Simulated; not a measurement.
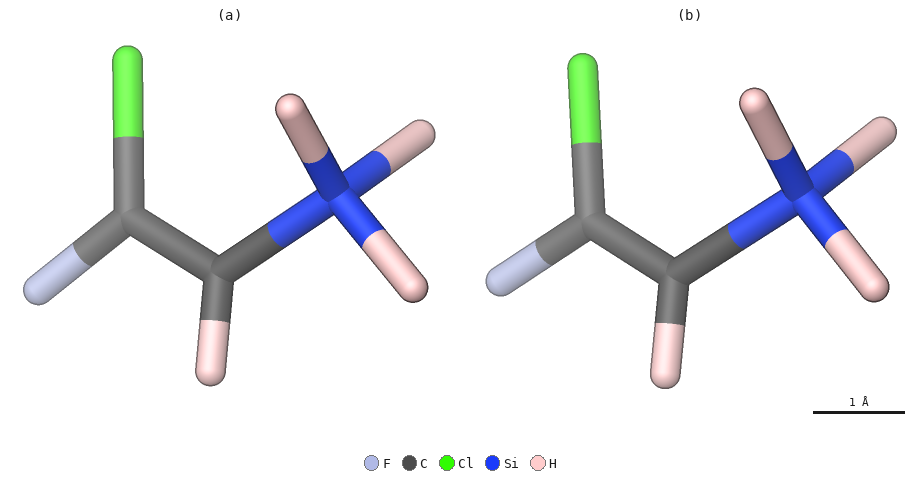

The structure of C2H4ClFSi before (left) and after (right) a relaxation, at one scale.

Style: stick. Shown at a tilt.

The run was meant to prepare an end point of a later path (torsion) calculation, from a guessed geometry; whether the relaxed structure still is that end point isn't judged here.

The calculation used an electronic-structure code, RKS PBE0-D4/6-31G*.

The input:
```yaml
crystal:
  periodic: [false, false, false]
  atoms:
    - { symbol: F, position_ang: [-1.5126, -1.4416, 0.1891] }
    - { symbol: C, position_ang: [-1.4314, -0.0858, 0.4599] }
    - { symbol: Cl, position_ang: [-2.8061, 0.7621, 1.1162] }
    - { symbol: C, position_ang: [-0.2009, 0.5591, 0.2228] }
    - { symbol: Si, position_ang: [0.12489, 2.26055, 0.60083] }
    - { symbol: H, position_ang: [0.59307, -0.06776, -0.16647] }
    - { symbol: H, position_ang: [1.54883, 2.54834, 0.20214] }
    - { symbol: H, position_ang: [-0.71854, 3.15936, -0.2263] }
    - { symbol: H, position_ang: [-0.04693, 2.53554, 1.98279] }
basis:
  gaussian: { orbitals: "6-31G*" }
hamiltonian:
  xc: pbe0
  dispersion: d4
relax:
  f_tol: 0.015
  max_steps: 40
```

Run as
```bash
dft run input.yaml --threads 1 --pin off --max-ram 2048MiB --backend cpu --events-out ev --progress --plain --runs-dir out
```

Q: What changed between the two?

A: The atom that moves furthest after the best rigid fit is F1 (0.11 Å). By element the largest moves are F 0.11 Å, Cl 0.10 Å, H 0.09 Å, C 0.07 Å, Si 0.05 Å. Near-neighbour distances that change, for instance: C4–Si5 1.773 → 1.865 Å, C2–C4 1.409 → 1.328 Å, Si5–H9 1.419 → 1.489 Å, F1–C2 1.385 → 1.325 Å. Among the angles between lasting bonds that change: F1–C2–Cl3 120.2° → 111.1°, F1–C2–C4 117.8° → 123.8°, H7–Si5–H8 105.9° → 109.1°. The energy falls by 12.4 kcal/mol in 5 accepted moves (6 points after the start). Largest force component: 3.8 eV/Å at the start, 0.0052 eV/Å at the end. The line search rejected the trial step at point 2 of the run, counted from 0. The run took of the order of 60 core-seconds on a shared host.
